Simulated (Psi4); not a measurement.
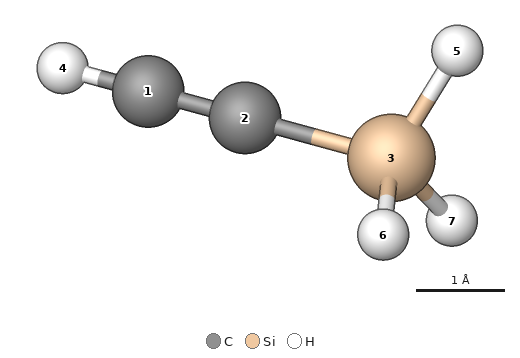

Fig. 1: The input geometry (ball-and-stick view, seen at a tilt; atoms are numbered from 1 in the order of the input). Bond lengths as drawn: C–C 1.21 Å, C–H 1.07 Å, C–Si 1.82 Å and H–Si 1.48 Å.

C$_{2}$H$_{4}$Si (charge +1): single-point calculation (part 1 of 2)

C$_{2}$H$_{4}$Si, charge +1, multiplicity 2, computed with CCSD(T)/6-311+G**, UHF (Psi4 1.11).

The geometry is that of the parent species in another charge or spin state. The geometry comes from this level: PBE0-D4/def2-TZVP.

The input (c2h4si.inp)
```
memory 1.6 GB

molecule geom {
  1 2
  C     -0.580700    -1.871400     0.172200
  C     -0.218500    -0.726500     0.062400
  Si     0.329800     1.004300    -0.103800
  H     -0.901000    -2.883500     0.269300
  H     -0.094500     1.528300    -1.425000
  H     -0.281700     1.818100     0.974900
  H      1.807900     1.062900     0.004400
  units angstrom
  symmetry c1
  no_reorient
  no_com
}

set {
  basis 6-311+G**
  reference uhf
  puream true
  e_convergence 1e-09
  d_convergence 1e-08
  scf_type pk
  num_frozen_docc 7
  maxiter 100
}

e, wfn = energy("ccsd(t)", return_wfn=True)
```

Launched with:
```bash
psi4 -n 1 c2h4si.inp c2h4si.out
```

What the program printed
```
Psi4 1.11 release

   => Loading Basis Set <=

    Name: 6-311+G**
    Role: ORBITAL
    Keyword: BASIS

         ---------------------------------------------------------
                                   SCF
                              UHF Reference
                        1 Threads,   1525 MiB Core
         ---------------------------------------------------------

  ==> Geometry <==

    Molecular point group: c1
    Full point group: C1

    Geometry (in Angstrom), charge = 1, multiplicity = 2:

       Center              X                  Y                   Z               Mass
    ------------   -----------------  -----------------  -----------------  -----------------
         C           -0.580700000000    -1.871400000000     0.172200000000    12.000000000000
         C           -0.218500000000    -0.726500000000     0.062400000000    12.000000000000
         SI           0.329800000000     1.004300000000    -0.103800000000    27.976926534650
         H           -0.901000000000    -2.883500000000     0.269300000000     1.007825032230
         H           -0.094500000000     1.528300000000    -1.425000000000     1.007825032230
         H           -0.281700000000     1.818100000000     0.974900000000     1.007825032230
         H            1.807900000000     1.062900000000     0.004400000000     1.007825032230

  Running in c1 symmetry.

  Rotational constants: A =      2.84061  B =      0.16139  C =      0.16137 [cm^-1]
  Rotational constants: A =  85159.28475  B =   4838.29572  C =   4837.84668 [MHz]
  Nuclear repulsion =   83.047890735857266

  Charge       = 1
  Multiplicity = 2
  Electrons    = 29
  Nalpha       = 15
  Nbeta        = 14

  ==> Algorithm <==

  SCF Algorithm Type is PK.
  DIIS enabled.
  MOM disabled.
  Fractional occupation disabled.
  Guess Type is SAD.
  Energy threshold   = 1.00e-09
  Density threshold  = 1.00e-08
  Integral threshold = 1.00e-12

  ==> Primary Basis <==

  Basis Set: 6-311+G**
    Blend: 6-311+G**
    Number of shells: 50
    Number of basis functions: 98
    Number of Cartesian functions: 101
    Spherical Harmonics?: true
    Max angular momentum: 2

  ==> Integral Setup <==

  Using in-core PK algorithm.
   Calculation information:
      Number of atoms:                   7
      Number of AO shells:              50
      Number of primitives:             87
      Number of atomic orbitals:       101
      Number of basis functions:        98

      Integral cutoff                 1.00e-12
      Number of threads:                 1

  Performing in-core PK
  Using 23537052 doubles for integral storage.
  We computed 732114 shell quartets total.
  Whereas there are 813450 unique shell quartets.

  ==> DiskJK: Disk-Based J/K Matrices <==

    J tasked:                  Yes
    K tasked:                  Yes
    wK tasked:                  No
    Memory [MiB]:             1144
    Schwarz Cutoff:          1E-12

  Minimum eigenvalue in the overlap matrix is 1.6296503532E-05.
  Reciprocal condition number of the overlap matrix is 2.3167206559E-06.
    Using symmetric orthogonalization.

  ==> Pre-Iterations <==

  SCF Guess: Superposition of Atomic Densities via on-the-fly atomic UHF (no occupation information).

   -------------------------
    Irrep   Nso     Nmo
   -------------------------
     A         98      98
   -------------------------
    Total      98      98
   -------------------------

  ==> Iterations <==

                        Total Energy        Delta E     RMS |[F,P]|

   @UHF iter SAD:  -365.91189909730298   -3.65912e+02   0.00000e+00
   @UHF iter   1:  -366.46655902561412   -5.54660e-01   3.40641e-03 ADIIS/DIIS
   @UHF iter   2:  -366.55529287540861   -8.87338e-02   1.97769e-03 ADIIS/DIIS
   @UHF iter   3:  -366.58350647179083   -2.82136e-02   6.57153e-04 ADIIS/DIIS
   @UHF iter   4:  -366.59849995709510   -1.49935e-02   4.89973e-04 ADIIS/DIIS
   @UHF iter   5:  -366.60663410457391   -8.13415e-03   2.92575e-04 ADIIS/DIIS
   @UHF iter   6:  -366.61051711008338   -3.88301e-03   1.33730e-04 ADIIS/DIIS
   @UHF iter   7:  -366.61106050312236   -5.43393e-04   8.73787e-05 DIIS
   @UHF iter   8:  -366.61126715391060   -2.06651e-04   3.63844e-05 DIIS
   @UHF iter   9:  -366.61130714831023   -3.99944e-05   1.30418e-05 DIIS
   @UHF iter  10:  -366.61131006519162   -2.91688e-06   8.25802e-06 DIIS
   @UHF iter  11:  -366.61131168866092   -1.62347e-06   4.45809e-06 DIIS
   @UHF iter  12:  -366.61131227117653   -5.82516e-07   2.88618e-06 DIIS
   @UHF iter  13:  -366.61131282806616   -5.56890e-07   2.11728e-06 DIIS
   @UHF iter  14:  -366.61131321351650   -3.85450e-07   1.55807e-06 DIIS
   @UHF iter  15:  -366.61131347163786   -2.58121e-07   1.00167e-06 DIIS
   @UHF iter  16:  -366.61131358719467   -1.15557e-07   3.76488e-07 DIIS
   @UHF iter  17:  -366.61131359803204   -1.08374e-08   1.72668e-07 DIIS
   @UHF iter  18:  -366.61131359937980   -1.34776e-09   7.34132e-08 DIIS
   @UHF iter  19:  -366.61131359956596   -1.86162e-10   2.73547e-08 DIIS
   @UHF iter  20:  -366.61131359958529   -1.93268e-11   1.03306e-08 DIIS
   @UHF iter  21:  -366.61131359958699   -1.70530e-12   4.78515e-09 DIIS
  Energy and wave function converged.

  ==> Post-Iterations <==

   @Spin Contamination Metric:   5.451654534E-03
   @S^2 Expected:                7.500000000E-01
   @S^2 Observed:                7.554516545E-01
   @S   Expected:                5.000000000E-01
   @S   Observed:                5.000000000E-01

    Orbital Energies [Eh]
    ---------------------

    Alpha Occupied:

       1A    -68.992916     2A    -11.592786     3A    -11.572854
       4A     -6.340862     5A     -4.448715     6A     -4.447007
       7A     -4.446877     8A     -1.404893     9A     -1.062164
      10A     -0.987640    11A     -0.800835    12A     -0.797230
      13A     -0.753009    14A     -0.674777    15A     -0.665110

    Alpha Virtual:

      16A     -0.149580    17A     -0.124789    18A     -0.097101
      19A     -0.067341    20A     -0.056817    21A     -0.053010
      22A     -0.051693    23A     -0.014873    24A     -0.011041
      25A     -0.006988    26A      0.020325    27A      0.022249
      28A      0.042327    29A      0.048286    30A      0.057489
      31A      0.060774    32A      0.092757    33A      0.110275
      34A      0.160933    35A      0.214524    36A      0.217535
      37A      0.266204    38A      0.297286    39A      0.343527
      40A      0.349853    41A      0.435506    42A      0.438935
      43A      0.461757    44A      0.520500    45A      0.526057
      46A      0.536292    47A      0.616138    48A      0.653617
      49A      0.662334    50A      0.665850    51A      0.767546
      52A      0.838917    53A      0.877463    54A      0.880929
      55A      1.058239    56A      1.067531    57A      1.067940
      58A      1.111396    59A      1.117710    60A      1.132207
      61A      1.256131    62A      1.259333    63A      1.345062
      64A      1.390290    65A      1.461734    66A      1.470125
      67A      1.514466    68A      1.515061    69A      1.651501
      70A      1.659907    71A      1.711426    72A      1.733404
      73A      1.740516    74A      1.854182    75A      2.017478
      76A      2.218481    77A      2.223851    78A      2.346935
      79A      2.373026    80A      2.535239    81A      2.645639
      82A      2.744882    83A      2.752294    84A      2.789549
      85A      2.819829    86A      2.883987    87A      3.020166
      88A      3.055630    89A      3.246356    90A      3.465452
      91A      3.592478    92A      6.074614    93A     12.106548
      94A     12.106987    95A     12.177745    96A     24.253314
      97A     25.797360    98A    143.886064

    Beta Occupied:

       1A    -68.993323     2A    -11.580934     3A    -11.564332
       4A     -6.341415     5A     -4.449713     6A     -4.447573
       7A     -4.447218     8A     -1.316796     9A     -1.042415
      10A     -0.982286    11A     -0.789713    12A     -0.736027
      13A     -0.675901    14A     -0.659313

    Beta Virtual:

      15A     -0.299195    16A     -0.116810    17A     -0.095238
      18A     -0.076709    19A     -0.065267    20A     -0.051934
      21A     -0.050920    22A     -0.046449    23A     -0.010194
      24A     -0.003585    25A     -0.003242    26A      0.022414
      27A      0.022764    28A      0.044358    29A      0.059798
      30A      0.066621    31A      0.079865    32A      0.095037
      33A      0.113956    34A      0.163139    35A      0.216137
      36A      0.217571    37A      0.274762    38A      0.305279
      39A      0.350366    40A      0.356077    41A      0.438820
      42A      0.467802    43A      0.490663    44A      0.530971
      45A      0.540743    46A      0.559537    47A      0.622030
      48A      0.666888    49A      0.671350    50A      0.673700
      51A      0.772244    52A      0.850464    53A      0.882553
      54A      0.882994    55A      1.068386    56A      1.123003
      57A      1.123759    58A      1.127220    59A      1.140256
      60A      1.146734    61A      1.260699    62A      1.261448
      63A      1.347352    64A      1.391022    65A      1.468795
      66A      1.470935    67A      1.549248    68A      1.549357
      69A      1.663623    70A      1.666523    71A      1.713039
      72A      1.743182    73A      1.744554    74A      1.864096
      75A      2.019685    76A      2.221554    77A      2.224618
      78A      2.376696    79A      2.378013    80A      2.542342
      81A      2.650682    82A      2.750082    83A      2.753451
      84A      2.828098    85A      2.835906    86A      2.886017
      87A      3.059975    88A      3.062371    89A      3.251428
      90A      3.479464    91A      3.599672    92A      6.074143
      93A     12.106135    94A     12.106740    95A     12.177079
      96A     24.260059    97A     25.803976    98A    143.885761

    Final Occupation by Irrep:
              A
    DOCC [    14 ]
    SOCC [     1 ]
    NA   [    15 ]
    NB   [    14 ]

  @UHF Final Energy:  -366.61131359958699

   => Energetics <=

    Nuclear Repulsion Energy =             83.0478907358572656
    One-Electron Energy =                -662.3037751186961941
    Two-Electron Energy =                 212.6445707832520213
    Total Energy =                       -366.6113135995869925

  UHF NO Occupations:
  HONO-2 :   13  A 1.9992836
  HONO-1 :   14  A 1.9989535
  HONO-0 :   15  A 1.0000000
  LUNO+0 :   16  A 0.0010465
  LUNO+1 :   17  A 0.0007164
  LUNO+2 :   18  A 0.0004271
  LUNO+3 :   19  A 0.0003787

Computation Completed

Properties will be evaluated at   0.000000,   0.000000,   0.000000 [a0]

Properties computed using the SCF density matrix

 Multipole Moments:

 ------------------------------------------------------------------------------------
     Multipole            Electronic (a.u.)      Nuclear  (a.u.)        Total (a.u.)
 ------------------------------------------------------------------------------------

 L = 1.  Multiply by 2.5417464519 to convert [e a0] to [Debye]
 Dipole X            :         -1.2057481            0.6665064           -0.5392417
 Dipole Y            :         -1.7500622           -0.0026456           -1.7527078
 Dipole Z            :          0.5450423           -0.4195192            0.1255231
 Magnitude           :                                                    1.8380757

 ------------------------------------------------------------------------------------

	total time  =          4 seconds =       0.07 minutes
 MINTS: Wrapper to libmints.

   Calculation information:
      Number of threads:                 1
      Number of atoms:                   7
      Number of AO shells:              50
      Number of SO shells:              50
      Number of primitives:             87
      Number of atomic orbitals:       101
      Number of basis functions:        98

      Number of irreps:                  1
      Integral cutoff                 1.00e-12
      Number of functions per irrep: [  98 ]

 OEINTS: Overlap, kinetic, potential, dipole, and quadrupole integrals
         stored in file 35.

      Computing two-electron integrals...done
      Computed 10546347 non-zero two-electron integrals.
        Stored in file 33.
```

The Psi4 run behind this (7 atoms in its input) took 90 s on one thread of Intel Xeon Platinum 8375C (Ice Lake). The host was shared, so the time is rough.
